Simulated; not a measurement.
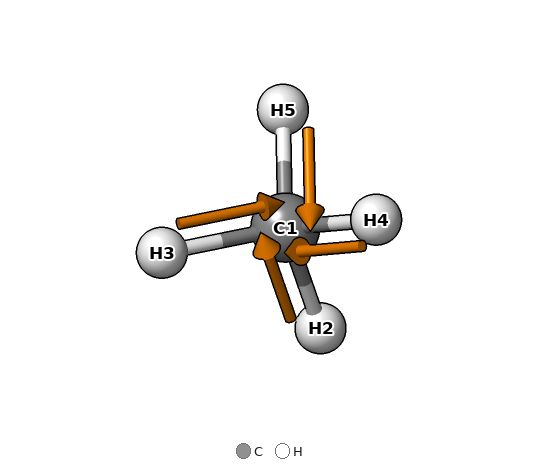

The arrows show one normal mode. Harmonic vibrations computed with RKS PBE0-D4/def2-TZVP at a stationary point of the same level.

Q: Describe the motion.

A: Mostly in-phase stretching of 4 C–H bonds.

Q: At what wavenumber does it lie?

A: 3047 cm⁻¹; it is mode 6 of 9 counted from the lowest.

Cost: a run of the PBE0-D4/def2-TZVP vibrational analysis behind this (5 atoms in its input) took 2.4 s of wall time on 4 threads of Arm Neoverse V1. The host was shared, and the program was a development build.
